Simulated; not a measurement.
# How the atoms sit in SiC

SiC (space group Fm3̄m, No. 225); a = 4.056 Å. This is the relaxed structure, by PBE.

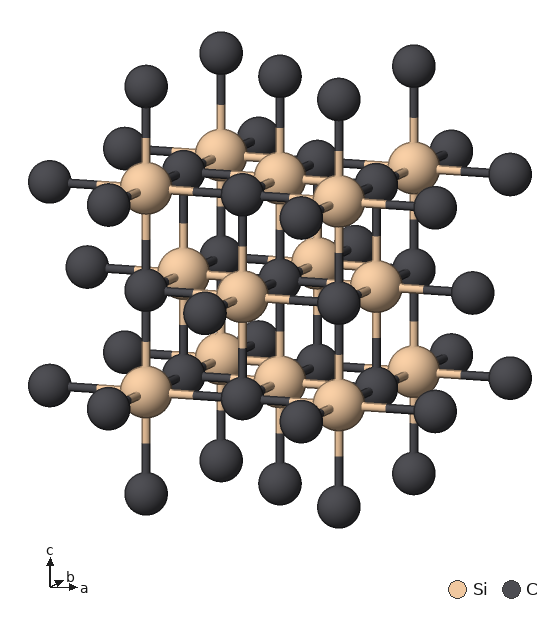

Atoms beyond the cell are drawn where they complete the neighbours of those inside.

**How many C atoms surround each Si, and how are they arranged?** Six C, at the corners of a regular octahedron, 2.03 Å away.

**And seen from C: to which atoms is it bound?** To six Si.

**Which formula do these two numbers give?** Each Si has 6 bonds to C and each C has 6 to Si, so there is 6/6 = 1 C for each Si: SiC.

The run (cell relaxation, PBE, SiC, 2 atoms, k-mesh 20×20×20, cutoff 420 eV) took 4.2 s on 4 threads of Arm Neoverse V1, shared host.
